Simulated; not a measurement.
**Run report: Si62P, nudged elastic band (part 1 of 3)**

System: Si62P (defect cell, 63 atoms in the cell).
Method: DFT PBE, scalar-relativistic, plane waves, PAW, PAW set soft_1, spin-polarised.

One setting was made poor on purpose. It belongs to a series of runs on one base structure; here: band between the two ends.

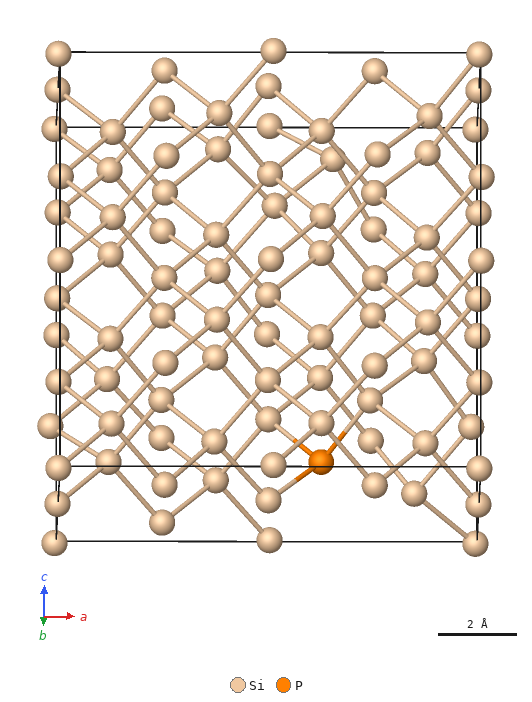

**Figure 1.** The starting structure (ball-and-stick view of the cell of the calculation, seen at an oblique angle). Near neighbours in the crystal (not all of them lie inside the picture): Si has 4 Si at 2.33 to 2.47 Å; Si has 1 P at 2.30 Å and 3 Si at 2.34 to 2.37 Å; P has 3 Si at 2.30 Å; Si has 3 Si at 2.33 to 2.47 Å.

Input file
```yaml
crystal:
  lattice:
    - [10.86, 0.0, 0.0]
    - [0.0, 10.86, 0.0]
    - [0.0, 0.0, 10.86]
  atoms:
    - { symbol: Si, position: [0.50715028, -0.00272997, 0.00291458] }
    - { symbol: Si, position: [0.62214456, 0.12992264, 0.12837299] }
    - { symbol: Si, position: [0.75009818, 0.25031976, 0.00037504] }
    - { symbol: Si, position: [0.8716042, 0.37750814, 0.12516762] }
    - { symbol: Si, position: [0.74762854, -0.0027041, 0.24333158] }
    - { symbol: Si, position: [0.87516927, 0.12197091, 0.37083666] }
    - { symbol: Si, position: [-0.0037882, 0.00107768, -0.00420932] }
    - { symbol: Si, position: [0.12324873, 0.12291215, 0.12506513] }
    - { symbol: Si, position: [0.25073418, 0.24620175, 0.00015679] }
    - { symbol: Si, position: [0.37007223, 0.37476826, 0.12793331] }
    - { symbol: Si, position: [0.49999631, 0.49970924, 0.00905799] }
    - { symbol: P, position: [0.62648176, 0.62429594, 0.12406679] }
    - { symbol: Si, position: [0.84969266, 0.87391025, 0.09343886] }
    - { symbol: Si, position: [0.25022013, -0.00247906, 0.24936932] }
    - { symbol: Si, position: [0.37388453, 0.12323197, 0.3766412] }
    - { symbol: Si, position: [0.49611594, 0.25256607, 0.25438244] }
    - { symbol: Si, position: [0.62252708, 0.37477242, 0.38047881] }
    - { symbol: Si, position: [0.7414118, 0.499712, 0.25058388] }
    - { symbol: Si, position: [0.87069833, 0.62854022, 0.36917292] }
    - { symbol: Si, position: [0.50110347, -0.00252737, 0.50033721] }
    - { symbol: Si, position: [0.62539867, 0.12293063, 0.62724599] }
    - { symbol: Si, position: [0.75032989, 0.24621573, 0.49979309] }
    - { symbol: Si, position: [0.87494262, 0.37737198, 0.62169826] }
    - { symbol: Si, position: [0.75465331, 0.00112683, 0.75426423] }
    - { symbol: Si, position: [0.87941947, 0.13296551, 0.87107593] }
    - { symbol: Si, position: [-0.00138426, 0.50058739, -0.00030274] }
    - { symbol: Si, position: [0.12101421, 0.62793133, 0.12413623] }
    - { symbol: Si, position: [0.2496431, 0.75091639, 0.00022093] }
    - { symbol: Si, position: [0.37815817, 0.87234412, 0.12464748] }
    - { symbol: Si, position: [-0.00141997, 0.25110724, 0.24913383] }
    - { symbol: Si, position: [0.1231253, 0.37548312, 0.37588529] }
    - { symbol: Si, position: [0.24532367, 0.5019596, 0.25132348] }
    - { symbol: Si, position: [0.3744525, 0.62346311, 0.37597628] }
    - { symbol: Si, position: [0.50182135, 0.74235419, 0.24864875] }
    - { symbol: Si, position: [0.62581366, 0.87237489, 0.37230124] }
    - { symbol: Si, position: [0.0007811, -0.0001988, 0.49768898] }
    - { symbol: Si, position: [0.12637709, 0.12508875, 0.62407974] }
    - { symbol: Si, position: [0.25004006, 0.25053171, 0.50042492] }
    - { symbol: Si, position: [0.37455764, 0.37550526, 0.6273584] }
    - { symbol: Si, position: [0.49914338, 0.50199792, 0.50513309] }
    - { symbol: Si, position: [0.62636323, 0.62793691, 0.62944765] }
    - { symbol: Si, position: [0.7502031, 0.75096193, 0.50083711] }
    - { symbol: Si, position: [0.87595304, 0.87693751, 0.62443752] }
    - { symbol: Si, position: [0.25276475, -0.00018019, 0.74973015] }
    - { symbol: Si, position: [0.37962226, 0.12193297, 0.87536115] }
    - { symbol: Si, position: [0.50131078, 0.25111364, 0.7518805] }
    - { symbol: Si, position: [0.62534087, 0.37745934, 0.87881731] }
    - { symbol: Si, position: [0.75087844, 0.5005203, 0.75183812] }
    - { symbol: Si, position: [0.8792718, 0.62544631, 0.87122642], spin: 0.15 }
    - { symbol: Si, position: [-0.01602714, 0.75496468, 0.23352051] }
    - { symbol: Si, position: [0.11978862, 0.87319734, 0.36864719] }
    - { symbol: Si, position: [-0.00207378, 0.50405818, 0.49673628] }
    - { symbol: Si, position: [0.12610086, 0.62570658, 0.62443571] }
    - { symbol: Si, position: [0.25064691, 0.75009008, 0.49983285] }
    - { symbol: Si, position: [0.38184501, 0.87317642, 0.63076975] }
    - { symbol: Si, position: [0.00421362, 0.25646367, 0.74632806] }
    - { symbol: Si, position: [0.12886952, 0.37737828, 0.87560938] }
    - { symbol: Si, position: [0.25383221, 0.50406839, 0.75260217] }
    - { symbol: Si, position: [0.38142494, 0.62855833, 0.87978707] }
    - { symbol: Si, position: [0.51706378, 0.75495417, 0.76652245] }
    - { symbol: Si, position: [0.65709568, 0.87390135, 0.90084049] }
    - { symbol: Si, position: [0.00147541, 0.75221, 0.74895966] }
    - { symbol: Si, position: [0.12599921, 0.87689018, 0.87444688] }
magnetization:
  spin_polarized: true
basis:
  ecutwfc: 420.0
kpoints:
  mp_grid: { grid: [1, 1, 1] }
hamiltonian:
  xc: pbe
  pseudopotentials: { kind: paw, paw: { folder: soft_1 } }
scf:
  occupations: { method: gaussian, width: 0.02 }
  lower_state_search: "off"
  max_iter: 89
neb:
  images: 3
  f_tol: 0.05
  max_iterations: 10
  order_check: false
  final_atoms:
    - { symbol: Si, position: [0.50386288, -0.00299114, 0.000656] }
    - { symbol: Si, position: [0.62508225, 0.12560453, 0.12491775] }
    - { symbol: Si, position: [0.74992592, 0.25097423, 7.408e-05] }
    - { symbol: Si, position: [0.86944143, 0.38054588, 0.12500331] }
    - { symbol: Si, position: [0.749344, -0.00299114, 0.24613712] }
    - { symbol: Si, position: [0.87339372, 0.12420782, 0.3729995] }
    - { symbol: Si, position: [0.00145978, 0.00145978, -0.00246624] }
    - { symbol: Si, position: [0.12509099, 0.12509099, 0.12542994] }
    - { symbol: Si, position: [0.24978876, 0.24978876, 0.00076857] }
    - { symbol: Si, position: [0.37505024, 0.37505024, 0.12699814] }
    - { symbol: Si, position: [0.50440175, 0.50440175, 0.01408982] }
    - { symbol: P, position: [0.7475491, 0.7475491, 0.0024509] }
    - { symbol: Si, position: [0.87395657, 0.87395657, 0.116097] }
    - { symbol: Si, position: [0.25159205, -0.00323887, 0.24946073] }
    - { symbol: Si, position: [0.37437084, 0.1227395, 0.37562916] }
    - { symbol: Si, position: [0.49872625, 0.24803394, 0.25127375] }
    - { symbol: Si, position: [0.62300186, 0.37505024, 0.37494976] }
    - { symbol: Si, position: [0.73591018, 0.50440175, 0.24559825] }
    - { symbol: Si, position: [0.86944143, 0.62499669, 0.36945412] }
    - { symbol: Si, position: [0.50053927, -0.00323887, 0.49840795] }
    - { symbol: Si, position: [0.62457006, 0.12509099, 0.62490901] }
    - { symbol: Si, position: [0.74923143, 0.24978876, 0.50021124] }
    - { symbol: Si, position: [0.87339372, 0.3770005, 0.62579218] }
    - { symbol: Si, position: [0.75246624, 0.00145978, 0.74854022] }
    - { symbol: Si, position: [0.87618995, 0.1275109, 0.87381005] }
    - { symbol: Si, position: [-0.00299114, 0.50386288, 0.000656] }
    - { symbol: Si, position: [0.12560453, 0.62508225, 0.12491775] }
    - { symbol: Si, position: [0.25097423, 0.74992592, 7.408e-05] }
    - { symbol: Si, position: [0.38054588, 0.86944143, 0.12500331] }
    - { symbol: Si, position: [-0.00323887, 0.25159205, 0.24946073] }
    - { symbol: Si, position: [0.1227395, 0.37437084, 0.37562916] }
    - { symbol: Si, position: [0.24803394, 0.49872625, 0.25127375] }
    - { symbol: Si, position: [0.37505024, 0.62300186, 0.37494976] }
    - { symbol: Si, position: [0.50440175, 0.73591018, 0.24559825] }
    - { symbol: Si, position: [0.62499669, 0.86944143, 0.36945412] }
    - { symbol: Si, position: [0.00069835, 0.00069835, 0.49792318] }
    - { symbol: Si, position: [0.12515654, 0.12515654, 0.62484346] }
    - { symbol: Si, position: [0.24939992, 0.24939992, 0.50060008] }
    - { symbol: Si, position: [0.37437084, 0.37437084, 0.6272605] }
    - { symbol: Si, position: [0.49872625, 0.49872625, 0.50196606] }
    - { symbol: Si, position: [0.62508225, 0.62508225, 0.62439547] }
    - { symbol: Si, position: [0.74992592, 0.74992592, 0.49902577] }
    - { symbol: Si, position: [0.87618995, 0.87618995, 0.6224891] }
    - { symbol: Si, position: [0.25207682, 0.00069835, 0.74930165] }
    - { symbol: Si, position: [0.3770005, 0.12420782, 0.87660628] }
    - { symbol: Si, position: [0.50053927, 0.25159205, 0.75323887] }
    - { symbol: Si, position: [0.62499669, 0.38054588, 0.88055857] }
    - { symbol: Si, position: [0.749344, 0.50386288, 0.75299114] }
    - { symbol: Si, position: [0.87395657, 0.633903, 0.87604343] }
    - { symbol: Si, position: [-0.00299114, 0.749344, 0.24613712] }
    - { symbol: Si, position: [0.12420782, 0.87339372, 0.3729995] }
    - { symbol: Si, position: [-0.00323887, 0.50053927, 0.49840795] }
    - { symbol: Si, position: [0.12509099, 0.62457006, 0.62490901] }
    - { symbol: Si, position: [0.24978876, 0.74923143, 0.50021124] }
    - { symbol: Si, position: [0.3770005, 0.87339372, 0.62579218] }
    - { symbol: Si, position: [0.00069835, 0.25207682, 0.74930165] }
    - { symbol: Si, position: [0.12420782, 0.3770005, 0.87660628] }
    - { symbol: Si, position: [0.25159205, 0.50053927, 0.75323887] }
    - { symbol: Si, position: [0.38054588, 0.62499669, 0.88055857] }
    - { symbol: Si, position: [0.50386288, 0.749344, 0.75299114] }
    - { symbol: Si, position: [0.633903, 0.87395657, 0.87604343] }
    - { symbol: Si, position: [0.00145978, 0.75246624, 0.74854022] }
    - { symbol: Si, position: [0.1275109, 0.87618995, 0.87381005] }
```

Machine: 4 threads of Arm Neoverse V1, 24 GiB of memory available, shared host.

Launched with:
```bash
dft run input.yaml --threads 4 --pin off --max-ram 10240MiB --backend cpu --events-out ev --progress --plain --runs-dir out
```

The program's output
```
Warning: neb: disabling space-group detection — the band's intermediate images generally break the endpoint symmetry, so no spatial operation reduces the k-mesh or symmetrises the density, except that a semilocal band can use its path's symmetry ahead of convergence; time reversal is kept, so that k and −k are solved as one point where they differ and the mesh holds both, and exact exchange and, on two spinor components, a DFT+U term hold to it where the run has them: on two components no moment then forms, and a state that bears one, which a typed moment (crystal.atoms[].spin; refused beside efield: under a hybrid functional) reaches, can lie lower, under hf by electronvolts; crystal.symmetry.detect: false (a key that needs symmetry detection or time reversal refuses this as the deck is read) with time_reversal: false beside it drops time reversal too
Engine: dft, aarch64-unknown-linux-gnu
Pseudopotentials: kind: paw
Pseudopotential: Si, paw, valence charge 4, recommended cutoff 420 eV (normal), [file]
Pseudopotential: P, paw, valence charge 5, recommended cutoff 420 eV (normal), [file]
Functional definition: PBE
  parameter kappa = 0.804
  parameter beta = 0.06672455060314922
  exchange = pbe_x(kappa = kappa, mu = beta*pi^2/3)
  correlation = pbe_c(beta = beta)
parallel-image band execution: 3 concurrent image workers
NEB image 0
Crystal: 63 atoms, lattice volume = 1280.824 Å³
Basis set: ecut = 420 eV, 25173 PW (Γ), exchange–correlation on 150×150×150 points (8 copies of the dense FFT grid, shifted against one another)
Bands: 190, of which v1, the nominal top of the filled ones, is band 127 counted from 1 (126 counted from 0)
Symmetry: 1 space group operations
k-points: 1
Non-local potential: Si, projectors of the file, l = 0: 2, l = 1: 2, l = 2: 1
Non-local potential: P, projectors of the file, l = 0: 2, l = 1: 2, l = 2: 1
PAW form: soft (Blöchl's): semilocal exchange-correlation on the pseudo side does not see the compensation charge
PAW one-centre angular grid: Si, 110 points (default); XC on 64 Gauss nodes
PAW one-centre angular grid: P, 110 points (default); XC on 64 Gauss nodes
Initial density: superposition of atomic densities (chi_scale 0.1, normalization cell)
Starting moments: Σ|m| = 0.15 μB on 1 of 63 sites
Initial wavefunctions: pseudopotential atomic-orbital guess
Functional: x = pbe(κ = 0.804, μ = 0.2195149727645171), c = pbe(β = 0.06672455060314922)
SCF iter   1: F=—  HF=-40173.347145 eV  |F-HF|=—  |Δ(HF+E_count)|=         —  Δρ=2.37e-2 (↑2.37e-2 ↓2.36e-2)  dr2=2.70e1  dr2_m=1.16e-2  M=0.810 μB ∫|m|=0.817 μB  β_m=1.00  ethr=3.10e-3  ⟨swp⟩=9.0  Hψ=2092  notcnv=0  defer=48
preconditioner: auto → Resta (q_TF=auto, 2.082 Å⁻¹)  ε∞=5.2  [insulator: Δε(μ)=0.037 eV  Ē_g=8.010 eV  σ=0.020 eV  W_gap=0.81  n_scr=178 (ndim 8)  ℏωp=16.5 eV  f_vac=0.000  D(μ)=23.91/eV (n_scr^D=146)  ε∞_Penn≈5.2]
spin=Collinear: Resta preconditioning applied to the charge; magnetization (m = ρ↑ − ρ↓) channel mixes plain (no charge-response kernel on spin).
SCF iter   2: F=—  HF=-40170.572818 eV  |F-HF|=—  |Δ(HF+E_count)|=    2.77e0  Δρ=1.77e-2 (↑1.77e-2 ↓1.77e-2)  dr2=1.54e1  dr2_m=4.44e-3  M=1.000 μB ∫|m|=1.085 μB  β_m=1.00  ethr=3.10e-3  ⟨swp⟩=1.0  Hψ=438  notcnv=0  defer=57
SCF iter   3: F=—  HF=-40167.065977 eV  |F-HF|=—  |Δ(HF+E_count)|=    3.51e0  Δρ=2.24e-3 (↑2.24e-3 ↓2.20e-3)  dr2=5.39e-1  dr2_m=5.00e-4  M=1.000 μB ∫|m|=1.172 μB  β_m=1.00  ethr=3.10e-3  ⟨swp⟩=3.0  Hψ=550  notcnv=0  defer=57
SCF iter   4: F=—  HF=-40167.082627 eV  |F-HF|=—  |Δ(HF+E_count)|=   1.67e-2  Δρ=1.35e-3 (↑1.35e-3 ↓1.32e-3)  dr2=1.24e-1  dr2_m=1.46e-4  M=1.000 μB ∫|m|=1.201 μB  β_m=1.00  ethr=2.13e-4  ⟨swp⟩=4.0  Hψ=586  notcnv=0  defer=112
SCF iter   5: F=—  HF=-40167.139749 eV  |F-HF|=—  |Δ(HF+E_count)|=   5.71e-2  Δρ=9.18e-4 (↑9.18e-4 ↓9.10e-4)  dr2=3.80e-2  dr2_m=2.41e-5  M=1.000 μB ∫|m|=1.214 μB  β_m=1.00  ethr=4.91e-5  ⟨swp⟩=3.0  Hψ=427  notcnv=0  defer=112
SCF iter   6: F=—  HF=-40167.189109 eV  |F-HF|=—  |Δ(HF+E_count)|=   4.94e-2  Δρ=2.01e-4 (↑2.01e-4 ↓1.99e-4)  dr2=3.72e-3  dr2_m=5.45e-6  M=1.000 μB ∫|m|=1.218 μB  β_m=0.30  ethr=1.50e-5  ⟨swp⟩=2.5  Hψ=537  notcnv=0  defer=112
Mixer restart at iter 6: flushing history
spin-set hold released at iteration 6 (site moments contracting): the magnetisation degrees of freedom join the quasi-Newton model from the next iteration; the mixer history was flushed
SCF iter   7: F=—  HF=-40167.189680 eV  |F-HF|=—  |Δ(HF+E_count)|=   5.70e-4  Δρ=1.49e-4 (↑1.49e-4 ↓1.48e-4)  dr2=1.72e-3  dr2_m=3.00e-6  M=1.000 μB ∫|m|=1.218 μB  β_m=0.64  ethr=1.47e-6  ⟨swp⟩=2.0  Hψ=334  notcnv=0  defer=112
SCF iter   8: F=—  HF=-40167.191288 eV  |F-HF|=—  |Δ(HF+E_count)|=   1.61e-3  Δρ=4.32e-5 (↑4.32e-5 ↓4.07e-5)  dr2=1.61e-4  dr2_m=4.96e-7  M=1.000 μB ∫|m|=1.218 μB  β_m=0.77  ethr=6.79e-7  ⟨swp⟩=2.0  Hψ=521  notcnv=0  defer=112
SCF iter   9: F=—  HF=-40167.191537 eV  |F-HF|=—  |Δ(HF+E_count)|=   2.49e-4  Δρ=1.60e-5 (↑1.53e-5 ↓1.60e-5)  dr2=3.30e-5  dr2_m=6.11e-8  M=1.000 μB ∫|m|=1.218 μB  β_m=0.81  ethr=6.35e-8  ⟨swp⟩=2.5  Hψ=522  notcnv=0  defer=112
SCF iter  10: F=—  HF=-40167.190962 eV  |F-HF|=—  |Δ(HF+E_count)|=   5.75e-4  Δρ=3.87e-6 (↑3.87e-6 ↓3.69e-6)  dr2=1.88e-6  dr2_m=1.24e-8  M=1.000 μB ∫|m|=1.218 μB  β_m=0.85  ethr=1.30e-8  ⟨swp⟩=2.0  Hψ=633  notcnv=0  defer=112
SCF iter  11: F=—  HF=-40167.190963 eV  |F-HF|=—  |Δ(HF+E_count)|=   9.94e-7  Δρ=9.02e-7 (↑9.02e-7 ↓8.90e-7)  dr2=1.00e-7  dr2_m=1.74e-9  M=1.000 μB ∫|m|=1.218 μB  β_m=0.88  ethr=7.43e-10  ⟨swp⟩=2.0  Hψ=521  notcnv=0  defer=112
iter 12 did not close the SCF: its close was put off for a magnetic moment that had not settled (scf_convergence_deferred on its scf_iter line)
SCF iter  12: F=-40167.190963 eV  HF=-40167.190963 eV  |F-HF|=6.22e-9  |Δ(HF+E_count)|=   1.05e-9  Δρ=3.06e-7 (↑2.76e-7 ↓3.06e-7)  dr2=1.12e-8  dr2_m=4.02e-10  M=1.000 μB ∫|m|=1.218 μB  β_m=0.88  ethr=3.95e-11  ⟨swp⟩=5.0  Hψ=1063  notcnv=0
SCF iter  13: F=-40167.190963 eV  HF=-40167.190963 eV  |F-HF|=1.75e-10  |Δ(HF+E_count)|=   1.94e-9  Δρ=1.24e-7 (↑1.24e-7 ↓1.07e-7)  dr2=7.09e-10  dr2_m=9.42e-11  M=1.000 μB ∫|m|=1.218 μB  ethr=4.44e-12  ⟨swp⟩=1.5  Hψ=833  notcnv=0
SCF 1 converged in 13 iterations: F = -40167.190963 eV  dr2 = 7.09e-10
  greatest PAW one-centre occupation: 0.790 electrons in one spin orbital (limit 2), on the P atom at site 11 (counted from 0), in its partial waves of l = 0
NSCF: frozen V_eff on 1 k-points
NEB image 4
```

Timing: the PBE path search behind this (63 atoms in its input) took 9.8 min of wall time on 4 threads of Arm Neoverse V1. The machine was shared with other jobs. The program was a development build.
